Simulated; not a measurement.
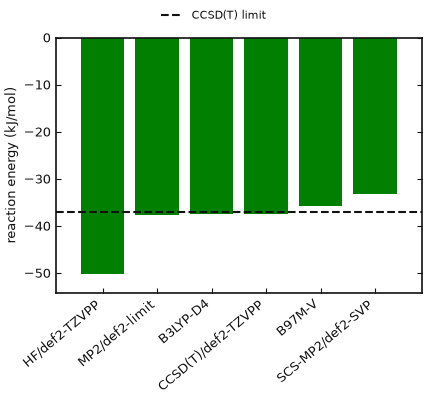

Electronic reaction energy of C₂H₆SZn (CS[CH2][ZnH]) + NH₃ (N) → ZnNH₃ ([NH2][ZnH]) + C₂H₆S (CSC) (SMILES in brackets) at several levels (functionals in def2-TZVPP unless a basis is named), isolated molecules at PBE0-D4 triple-zeta geometries, minima by their frequencies, no zero-point or thermal terms. The line is frozen-core CCSD(T) at the basis limit (MP2 extrapolated from triple and quadruple zeta, plus CCSD(T) less MP2 in a smaller set). Choice of cores on heavy atoms: Zn/Cu 3s3p. The distance of CCSD(T)/def2-TZVPP and SCS-MP2/def2-SVP to the limit includes basis error.

Question: What do zero-point energy and temperature add?

Answer: Zero-point change 1.3 kJ/mol; at 298.15 K and 1 bar the CCSD(T) limit plus thermal terms gives an enthalpy of reaction of −37.6 and a free energy of −39.2 kJ/mol (harmonic PBE0-D4 modes, ideal gas).

Question: Give the values.

Answer:
| level | kJ/mol | less CCSD(T) limit |
| --- | --- | --- |
| HF/def2-TZVPP | −50.2 | −13.2 |
| MP2/def2-limit | −37.6 | −0.6 |
| B3LYP-D4 | −37.5 | −0.5 |
| CCSD(T)/def2-TZVPP | −37.4 | −0.4 |
| B97M-V | −35.7 | 1.3 |
| SCS-MP2/def2-SVP | −33.2 | 3.8 |
| CCSD(T) limit | −37.0 | 0.0 |

Caveats: no scalar relativity up to krypton; one conformer of each flexible molecule.
